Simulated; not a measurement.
# Geometry relaxation, with input and output: CH8B2InN (part 1 of 3)

The run: geometry relaxation of CH8B2InN. Method and program: RKS LDA/def2-SVP.

It belongs to a series of runs on one base structure; here: end point B relaxed. Figures and captions count atoms from 1; the log counts them from 0 in places.

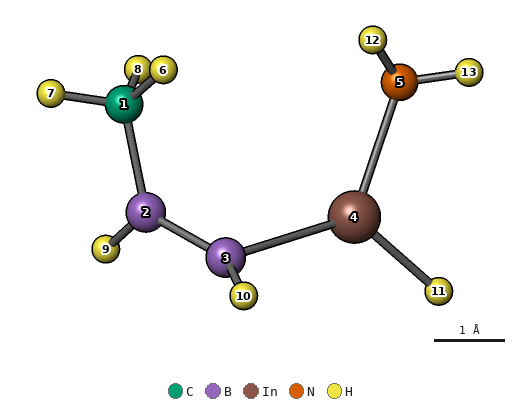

Fig. 1: The input geometry (ball-and-stick view, seen at a tilt; atoms are numbered from 1 in the order of the input). Sticks mark near contacts.

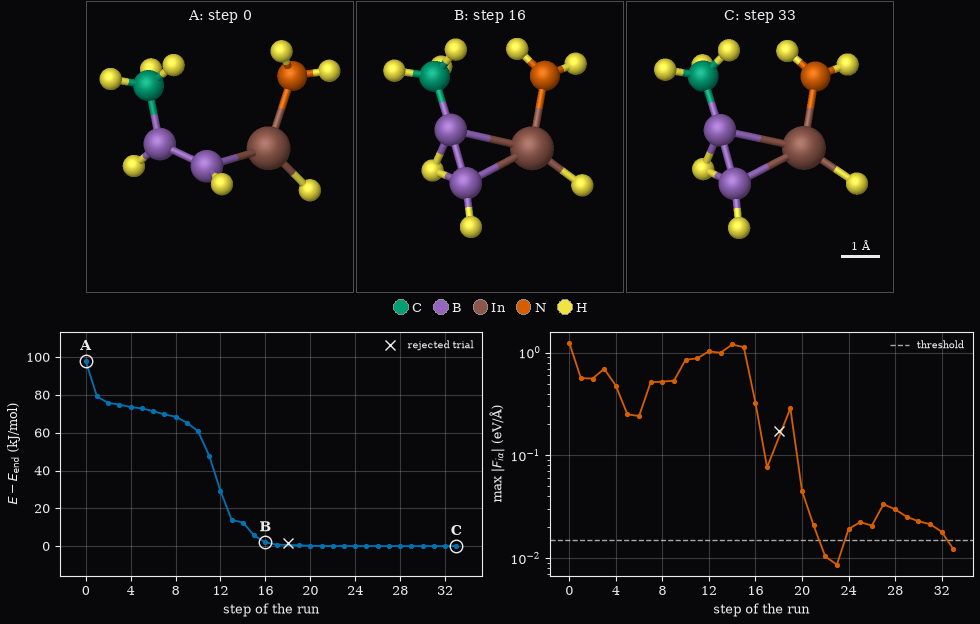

Fig. 2: Frames of the relaxation (ball-and-stick view, seen at a tilt) above the curves, on which the letters mark them (the first geometry is step 0 here and step 1 in the log).

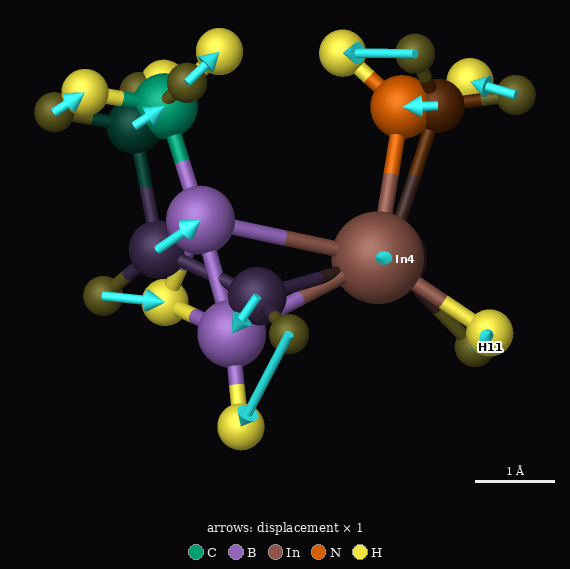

Fig. 3: Start (faint) and end (solid) with the displacements as teal arrows, at true length (ball-and-stick view, seen at a tilt). The two geometries are laid on each other by the best rigid fit. H10 moves most after the best rigid fit: 1.67 Å. By element the largest moves are H 1.67 Å, B 0.75 Å, C 0.47 Å, N 0.45 Å, In 0.37 Å. Among the contacts that change: B3–H9 2.447 → 1.337 Å, B2–In4 3.045 → 2.462 Å, B2–H9 1.183 → 1.410 Å, B2–B3 1.569 → 1.501 Å. New bonds form: B3–H9 (2.45 → 1.34 Å). Among the angles that change: B3–B2–H9 125.0° → 54.6°, C1–B2–B3 120.2° → 175.3°, B2–B3–H10 144.8° → 169.4°. After 33 geometry steps the energy has fallen by 97.9 kJ/mol. Largest force component: 1.3 eV/Å at the start, 0.012 eV/Å at the end. The line search rejected the trial step at point 18 (counted from 0) and went back. (Atoms are counted from 1 in the order of the input.)

These pictures come from the run below.

**Input**
```yaml
crystal:
  periodic: [false, false, false]
  atoms:
    - { symbol: C, position_ang: [-0.30519, 0.17097, 1.89073] }
    - { symbol: B, position_ang: [0.39685, -1.07824, 1.18004] }
    - { symbol: B, position_ang: [1.52658, -0.84902, 0.11569] }
    - { symbol: In, position_ang: [0.26074, -0.36504, -1.77757] }
    - { symbol: "N", position_ang: [-0.69562, 1.44678, -1.91838] }
    - { symbol: H, position_ang: [0.14579, 1.13135, 1.64803] }
    - { symbol: H, position_ang: [-0.27922, 0.05661, 2.97284] }
    - { symbol: H, position_ang: [-1.35961, 0.20969, 1.61131] }
    - { symbol: H, position_ang: [-0.12492, -2.11602, 1.40159] }
    - { symbol: H, position_ang: [2.67743, -0.75422, -0.04705] }
    - { symbol: H, position_ang: [0.26378, -1.20043, -3.35433] }
    - { symbol: H, position_ang: [-0.42978, 2.1576, -1.24589] }
    - { symbol: H, position_ang: [-0.69571, 1.89156, -2.82982] }
basis:
  gaussian: { orbitals: def2-SVP }
hamiltonian:
  xc: lda
relax:
  f_tol: 0.015
  max_steps: 40
```

Command:
```bash
dft run input.yaml --threads 2 --pin off --max-ram 3072MiB --backend cpu --events-out ev --progress --plain --runs-dir out
```

**Log**
```
The last accepted step is kept in [file] (removed where the run ends without a failure and the disk answers)
Engine: dft, x86_64-unknown-linux-gnu
Functional definition: SPW92
  exchange = slater_x
  correlation = pw_c
1418 factors; their error is unknown
mean field evaluation 1: about -9111.6272 eV, gradient 8.8e1 eV
mean field evaluation 2: about -9006.0832 eV, gradient 1.8e2 eV
mean field evaluation 4: about -9129.4819 eV, gradient 2.2e1 eV
mean field evaluation 8: about -9131.0665 eV, gradient 2.9e-1 eV
mean field evaluation 16: about -9131.0292 eV, gradient 1.6e-3 eV
mean field -9131.02921027 eV, -335.5591342436 hartree, gradient 1.5e-5 eV, S^2 0.000000; 0 other end points of the search recorded, 0 dependent functions left out
the calculation of the forces begins
reference -9131.02925861 eV, -335.5591360202 hartree; 26, 26 occupied and 96, 96 virtual orbitals, 1418 factors
relax step   1: F+E_penalty+E_count = -9131.02921027 eV  Δ(F+E_penalty+E_count) = +0.000e0 eV  max|allowed force component| = 1.250e0 eV/Å  Δτ_max = 0.0000 Å  (31 SCF iters, accepted)
these checks for a lower state are left out or cut short: starts, cluster_reference, orbital_swaps, neighbouring_geometries, increment
1418 factors; their error is unknown
mean field -9131.22296844 eV, -335.5662547248 hartree, gradient 1.2e-5 eV, S^2 0.000000; 0 other end points of the search recorded, 0 dependent functions left out
[... from here on the field's lines of each further geometry are left out, up to the last ...]
relax step   2: F+E_penalty+E_count = -9131.22296844 eV  Δ(F+E_penalty+E_count) = -1.938e-1 eV  max|allowed force component| = 5.651e-1 eV/Å  Δτ_max = 0.1954 Å  (30 SCF iters, accepted)
relax step   3: F+E_penalty+E_count = -9131.25851445 eV  Δ(F+E_penalty+E_count) = -3.555e-2 eV  max|allowed force component| = 5.587e-1 eV/Å  Δτ_max = 0.1185 Å  (30 SCF iters, accepted)
relax step   4: F+E_penalty+E_count = -9131.26766153 eV  Δ(F+E_penalty+E_count) = -9.147e-3 eV  max|allowed force component| = 6.941e-1 eV/Å  Δτ_max = 0.1635 Å  (29 SCF iters, accepted)
relax step   5: F+E_penalty+E_count = -9131.28126203 eV  Δ(F+E_penalty+E_count) = -1.360e-2 eV  max|allowed force component| = 4.779e-1 eV/Å  Δτ_max = 0.0830 Å  (30 SCF iters, accepted)
relax step   6: F+E_penalty+E_count = -9131.28855342 eV  Δ(F+E_penalty+E_count) = -7.291e-3 eV  max|allowed force component| = 2.509e-1 eV/Å  Δτ_max = 0.0680 Å  (30 SCF iters, accepted)
relax step   7: F+E_penalty+E_count = -9131.30357934 eV  Δ(F+E_penalty+E_count) = -1.503e-2 eV  max|allowed force component| = 2.416e-1 eV/Å  Δτ_max = 0.0938 Å  (29 SCF iters, accepted)
relax step   8: F+E_penalty+E_count = -9131.32139048 eV  Δ(F+E_penalty+E_count) = -1.781e-2 eV  max|allowed force component| = 5.148e-1 eV/Å  Δτ_max = 0.1955 Å  (31 SCF iters, accepted)
relax step   9: F+E_penalty+E_count = -9131.33397852 eV  Δ(F+E_penalty+E_count) = -1.259e-2 eV  max|allowed force component| = 5.216e-1 eV/Å  Δτ_max = 0.0672 Å  (30 SCF iters, accepted)
relax step  10: F+E_penalty+E_count = -9131.36633941 eV  Δ(F+E_penalty+E_count) = -3.236e-2 eV  max|allowed force component| = 5.330e-1 eV/Å  Δτ_max = 0.1959 Å  (30 SCF iters, accepted)
relax step  11: F+E_penalty+E_count = -9131.41355197 eV  Δ(F+E_penalty+E_count) = -4.721e-2 eV  max|allowed force component| = 8.516e-1 eV/Å  Δτ_max = 0.1962 Å  (31 SCF iters, accepted)
relax step  12: F+E_penalty+E_count = -9131.54841532 eV  Δ(F+E_penalty+E_count) = -1.349e-1 eV  max|allowed force component| = 8.794e-1 eV/Å  Δτ_max = 0.1984 Å  (31 SCF iters, accepted)
relax step  13: F+E_penalty+E_count = -9131.74142744 eV  Δ(F+E_penalty+E_count) = -1.930e-1 eV  max|allowed force component| = 1.028e0 eV/Å  Δτ_max = 0.1927 Å  (30 SCF iters, accepted)
relax step  14: F+E_penalty+E_count = -9131.89945768 eV  Δ(F+E_penalty+E_count) = -1.580e-1 eV  max|allowed force component| = 9.965e-1 eV/Å  Δτ_max = 0.1925 Å  (30 SCF iters, accepted)
relax step  15: F+E_penalty+E_count = -9131.91442956 eV  Δ(F+E_penalty+E_count) = -1.497e-2 eV  max|allowed force component| = 1.199e0 eV/Å  Δτ_max = 0.1921 Å  (35 SCF iters, accepted)
relax step  16: F+E_penalty+E_count = -9131.98531070 eV  Δ(F+E_penalty+E_count) = -7.088e-2 eV  max|allowed force component| = 1.127e0 eV/Å  Δτ_max = 0.1943 Å  (30 SCF iters, accepted)
relax step  17: F+E_penalty+E_count = -9132.02312605 eV  Δ(F+E_penalty+E_count) = -3.782e-2 eV  max|allowed force component| = 3.255e-1 eV/Å  Δτ_max = 0.1435 Å  (29 SCF iters, accepted)
relax step  18: F+E_penalty+E_count = -9132.03552211 eV  Δ(F+E_penalty+E_count) = -1.240e-2 eV  max|allowed force component| = 7.666e-2 eV/Å  Δτ_max = 0.0972 Å  (30 SCF iters, accepted)
relax step  19: F+E_penalty+E_count = -9132.02866749 eV  Δ(F+E_penalty+E_count) = +6.855e-3 eV  max|allowed force component| = 1.712e-1 eV/Å  Δτ_max = 0.1431 Å  (30 SCF iters, rejected (line search))
relax step  20: F+E_penalty+E_count = -9132.03898205 eV  Δ(F+E_penalty+E_count) = -3.460e-3 eV  max|allowed force component| = 2.877e-1 eV/Å  Δτ_max = 0.0696 Å  (30 SCF iters, accepted)
relax step  21: F+E_penalty+E_count = -9132.04167271 eV  Δ(F+E_penalty+E_count) = -2.691e-3 eV  max|allowed force component| = 4.538e-2 eV/Å  Δτ_max = 0.0904 Å  (30 SCF iters, accepted)
relax step  22: F+E_penalty+E_count = -9132.04272227 eV  Δ(F+E_penalty+E_count) = -1.050e-3 eV  max|allowed force component| = 2.086e-2 eV/Å  Δτ_max = 0.0368 Å  (30 SCF iters, accepted)
relax step  23: F+E_penalty+E_count = -9132.04294961 eV  Δ(F+E_penalty+E_count) = -2.273e-4 eV  max|allowed force component| = 1.043e-2 eV/Å  Δτ_max = 0.0282 Å  (30 SCF iters, accepted)
relax step  24: F+E_penalty+E_count = -9132.04301675 eV  Δ(F+E_penalty+E_count) = -6.713e-5 eV  max|allowed force component| = 8.691e-3 eV/Å  Δτ_max = 0.0168 Å  (31 SCF iters, accepted)
relax step  25: F+E_penalty+E_count = -9132.04307397 eV  Δ(F+E_penalty+E_count) = -5.723e-5 eV  max|allowed force component| = 1.926e-2 eV/Å  Δτ_max = 0.0163 Å  (31 SCF iters, accepted)
relax step  26: F+E_penalty+E_count = -9132.04312106 eV  Δ(F+E_penalty+E_count) = -4.709e-5 eV  max|allowed force component| = 2.249e-2 eV/Å  Δτ_max = 0.0075 Å  (31 SCF iters, accepted)
relax step  27: F+E_penalty+E_count = -9132.04318726 eV  Δ(F+E_penalty+E_count) = -6.620e-5 eV  max|allowed force component| = 2.081e-2 eV/Å  Δτ_max = 0.0153 Å  (30 SCF iters, accepted)
relax step  28: F+E_penalty+E_count = -9132.04325628 eV  Δ(F+E_penalty+E_count) = -6.902e-5 eV  max|allowed force component| = 3.361e-2 eV/Å  Δτ_max = 0.0286 Å  (30 SCF iters, accepted)
relax step  29: F+E_penalty+E_count = -9132.04328552 eV  Δ(F+E_penalty+E_count) = -2.925e-5 eV  max|allowed force component| = 2.994e-2 eV/Å  Δτ_max = 0.0155 Å  (30 SCF iters, accepted)
relax step  30: F+E_penalty+E_count = -9132.04339353 eV  Δ(F+E_penalty+E_count) = -1.080e-4 eV  max|allowed force component| = 2.534e-2 eV/Å  Δτ_max = 0.0097 Å  (31 SCF iters, accepted)
relax step  31: F+E_penalty+E_count = -9132.04346324 eV  Δ(F+E_penalty+E_count) = -6.971e-5 eV  max|allowed force component| = 2.293e-2 eV/Å  Δτ_max = 0.0233 Å  (30 SCF iters, accepted)
relax step  32: F+E_penalty+E_count = -9132.04351670 eV  Δ(F+E_penalty+E_count) = -5.346e-5 eV  max|allowed force component| = 2.149e-2 eV/Å  Δτ_max = 0.0133 Å  (30 SCF iters, accepted)
relax step  33: F+E_penalty+E_count = -9132.04355280 eV  Δ(F+E_penalty+E_count) = -3.610e-5 eV  max|allowed force component| = 1.816e-2 eV/Å  Δτ_max = 0.0106 Å  (31 SCF iters, accepted)
the calculation of the forces begins
reference -9132.04364418 eV, -335.5964140021 hartree; 26, 26 occupied and 96, 96 virtual orbitals, 1418 factors
relax step  34: F+E_penalty+E_count = -9132.04359784 eV  Δ(F+E_penalty+E_count) = -4.504e-5 eV  max|allowed force component| = 1.231e-2 eV/Å  Δτ_max = 0.0181 Å  (30 SCF iters, accepted)
1418 factors; their error is unknown
mean field evaluation 256: about -9132.0436 eV, gradient 2.1e-5 eV
mean field -9132.04359784 eV, -335.5964122990 hartree, gradient 2.1e-5 eV, S^2 0.000000; 1 other end points of the search recorded, 0 dependent functions left out
the calculation of the forces begins
reference -9132.04364418 eV, -335.5964140021 hartree; 26, 26 occupied and 96, 96 virtual orbitals, 1418 factors
Total energy: -9132.04364418 eV, -335.5964140021 hartree
Atom 0 at    -0.283001     0.558040     1.626521 Å, force    -0.003958     0.006549     0.003180 eV/Å
Atom 1 at     0.695876    -0.384988     0.903103 Å, force     0.002078    -0.003775    -0.001566 eV/Å
Atom 2 at     1.559413    -1.388164     0.195877 Å, force    -0.001201     0.000185    -0.000272 eV/Å
Atom 3 at     0.519624    -0.280031    -1.550215 Å, force    -0.000473    -0.003834     0.002669 eV/Å
Atom 4 at    -0.816079     1.224526    -1.489089 Å, force     0.000323    -0.001473     0.012306 eV/Å
Atom 5 at    -0.061090     1.609768     1.339345 Å, force    -0.003243    -0.007476     0.003312 eV/Å
Atom 6 at    -0.163509     0.483538     2.729483 Å, force    -0.000057     0.001476    -0.007079 eV/Å
Atom 7 at    -1.350985     0.361128     1.386329 Å, force     0.006155     0.001265     0.001226 eV/Å
Atom 8 at     0.417109    -1.761415     0.781372 Å, force     0.000488     0.002925    -0.000902 eV/Å
Atom 9 at     2.306880    -2.258766    -0.167352 Å, force     0.000143    -0.000368     0.000632 eV/Å
Atom 10 at     1.121654    -0.576239    -3.132147 Å, force     0.001532     0.001035    -0.001597 eV/Å
Atom 11 at    -1.341751     1.472255    -0.645811 Å, force     0.002317     0.000161    -0.008684 eV/Å
Atom 12 at    -1.223022     1.641938    -2.330226 Å, force    -0.004104     0.003328    -0.003223 eV/Å
Dipole moment:    -0.445510     0.156792     0.122897 e Å
```

**Trajectory as extended XYZ (Å, eV, eV/Å), 34 frames, from step=1 to step=34**
```
13
Properties=species:S:1:pos:R:3:forces:R:3 step=1 energy=-9131.02921
C    -0.3052    0.1710    1.8907    0.6811  -0.5672  -0.7134
B     0.3968   -1.0782    1.1800   -0.3303   1.2440   0.2979
B     1.5266   -0.8490    0.1157   -1.2200  -0.0457  -0.3073
In    0.2607   -0.3650   -1.7776    0.4133   0.0545  -0.2278
N    -0.6956    1.4468   -1.9184    0.2470  -0.7986   0.2251
H     0.1458    1.1314    1.6480    0.2457   0.6910  -0.1201
H    -0.2792    0.0566    2.9728    0.0313  -0.2268   0.8073
H    -1.3596    0.2097    1.6113   -0.6982  -0.0285  -0.1649
H    -0.1249   -2.1160    1.4016   -0.3847  -1.0514   0.0943
H     2.6774   -0.7542   -0.0471    1.2502   0.1366  -0.3131
H     0.2638   -1.2004   -3.3543   -0.1340   0.1582   0.4973
H    -0.4298    2.1576   -1.2459    0.0391   0.3475   0.5880
H    -0.6957    1.8916   -2.8298   -0.1405   0.0866  -0.6634
13
Properties=species:S:1:pos:R:3:forces:R:3 step=2 energy=-9131.22297
C    -0.3150    0.2013    1.8726    0.2004  -0.2671  -0.3398
B     0.3300   -1.0342    1.1032    0.0456   0.5651   0.4310
B     1.5157   -0.8177    0.0782   -0.1252  -0.0264  -0.0381
In    0.4519   -0.3570   -1.8170   -0.3411   0.1198  -0.0847
N    -0.5937    1.3892   -1.8625    0.0550   0.4436  -0.5535
H     0.1478    1.1877    1.6855    0.0498   0.1053  -0.0176
H    -0.2693   -0.0020    2.9627    0.0020  -0.0833   0.1061
H    -1.3907    0.2650    1.6173   -0.2023   0.0219   0.0089
H    -0.1853   -2.1158    1.3045   -0.1484  -0.2892  -0.0760
H     2.7008   -0.7195   -0.0921    0.3909  -0.0276   0.0831
H     0.2056   -1.2779   -3.2550    0.0200   0.0293  -0.0431
H    -0.4293    2.1352   -1.1706    0.0027  -0.2068   0.0049
H    -0.7874    1.8472   -2.7797    0.0505  -0.3846   0.5187
13
Properties=species:S:1:pos:R:3:forces:R:3 step=3 energy=-9131.25851
C    -0.3158    0.2110    1.8547    0.0541  -0.1377  -0.1098
B     0.3513   -1.0179    1.1109   -0.1673   0.2721   0.1233
B     1.5486   -0.8124    0.0907    0.1825  -0.0780  -0.0450
In    0.4345   -0.3665   -1.7992   -0.1080   0.0613  -0.0273
N    -0.5806    1.3861   -1.8403   -0.0752   0.4726  -0.4899
H     0.1533    1.2031    1.6895   -0.0062  -0.0245   0.0154
H    -0.2943   -0.0102    2.9470   -0.0097  -0.0034  -0.0036
H    -1.3929    0.2761    1.5813   -0.0059   0.0087   0.0343
H    -0.2105   -2.1052    1.2437    0.0505  -0.0110  -0.0400
H     2.7565   -0.7538   -0.0490   -0.0068  -0.0214   0.0550
H     0.1943   -1.2554   -3.2573   -0.0169  -0.0197  -0.0094
H    -0.3735    2.1488   -1.1782   -0.0730  -0.2081  -0.0618
H    -0.8901    1.7979   -2.7469    0.1818  -0.3109   0.5587
```

The LDA/def2-SVP relaxation behind this (13 atoms in its input) took 24 s of wall time on 2 threads of AMD EPYC 9R45 (Zen 5), with a peak memory of 0.18 GiB. The host was shared with other jobs. The program was a development build.
